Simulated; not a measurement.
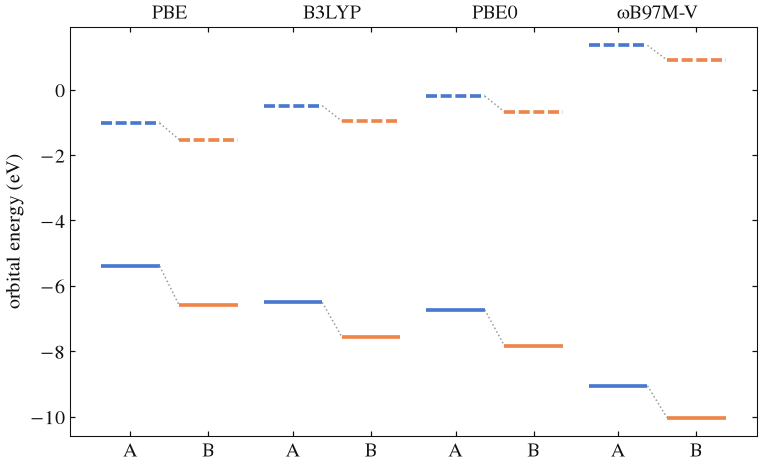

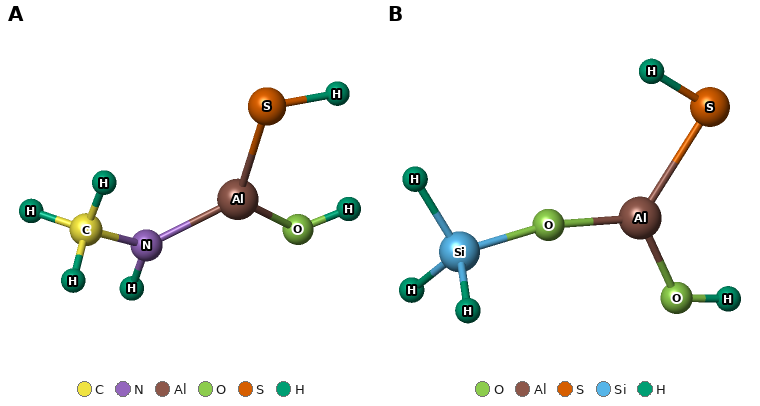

One change: A, CH₆AlNOS (SMILES C[NH][Al]([OH])[SH]), becomes B, AlSiH₅SO₂ (SMILES [OH][Al]([SH])[O][SiH3]). CH₄N (bound through N) on Al is replaced by SiH₃O (bound through O). HOMO (solid) and LUMO (dashed) computed in def2-TZVPP at PBE0-D4/def2-TZVP geometries, both minima by their frequencies, gas phase. Empty levels above zero depend strongly on the basis.

What does the change do to HOMO and LUMO?

Answer. PBE: the HOMO falls by 1.20 eV, the LUMO falls by 0.51 eV, and the separation goes from 4.38 to 5.07 eV. B3LYP: the HOMO falls by 1.06 eV, the LUMO falls by 0.47 eV, and the separation goes from 6.01 to 6.60 eV. PBE0: the HOMO falls by 1.10 eV, the LUMO falls by 0.48 eV, and the separation goes from 6.54 to 7.15 eV. ωB97M-V: the HOMO falls by 0.97 eV, the LUMO falls by 0.45 eV, and the separation goes from 10.41 to 10.94 eV.

Do the functionals agree on the effect?

Answer. They agree on the direction for both levels; the HOMO shift lies between −1.20 and −0.97 eV and the LUMO shift between −0.51 and −0.45 eV, while the separations themselves differ by up to 6.0 eV between functionals.

Note: one conformer of each flexible molecule.
